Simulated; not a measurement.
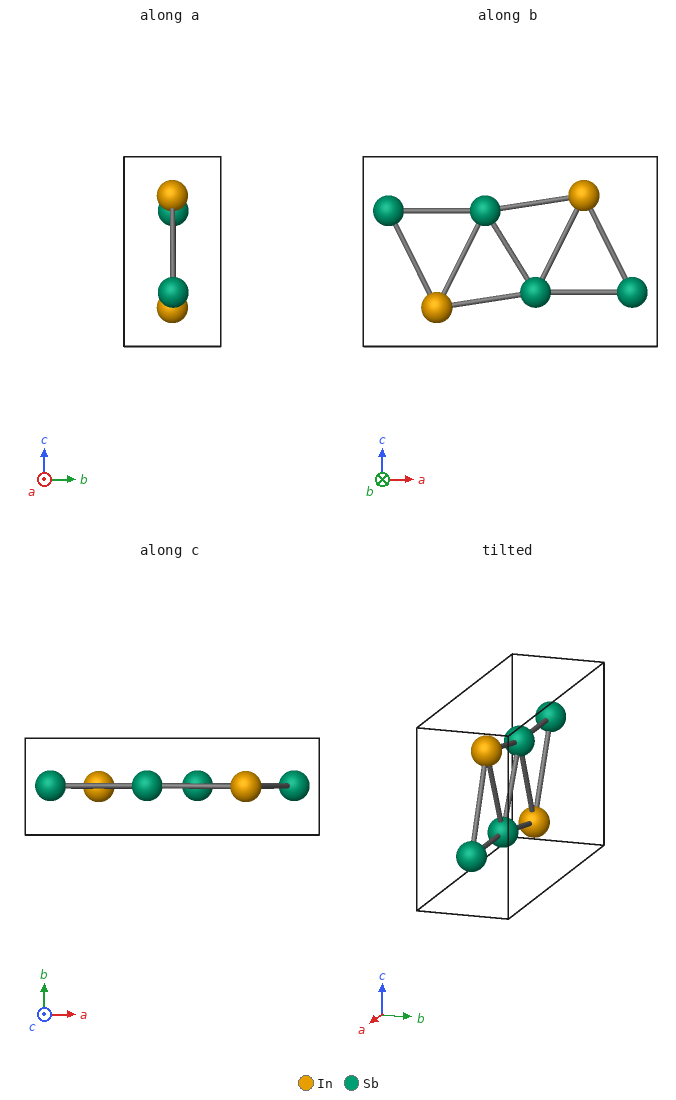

Ball-and-stick representation of a periodic structure, projected along the a axis, along the b axis, along the c axis and slightly off an axis. Atoms at the boundary of the unit cell (the box) are drawn once for each face, edge or corner they touch.

Lattice parameters: a = 9.412 Å, b = 3.100 Å, c = 6.073 Å, α = 90.00°, β = 90.00°, γ = 90.00°. Put a along x and b in the xy plane.

**Set out the cell and atoms as a POSCAR file, with free fractional coordinates to two decimals.**

```
In Sb
1.0
     9.412    0.000    0.000
     0.000    3.100    0.000
     0.000    0.000    6.073
In Sb
2 4
Direct
  0.25 0.50 0.20
  0.75 0.50 0.80
  0.41 0.51 0.71
  0.09 0.51 0.71
  0.91 0.51 0.29
  0.59 0.51 0.29
```

Origin of the cell: a random cell made by a generator, so it need not be a real form of the compound. Earlier steps of the study may have refined or changed the cell and positions. It was set up as input for a calculation with the program.

Time and hardware: the PBE cell relaxation behind this (6 atoms in its input) was stopped at its time limit after 3.4 min of wall time on one thread of Arm Neoverse V2, with a peak memory of 0.76 GiB. The host was shared with other jobs. The program was a development build.
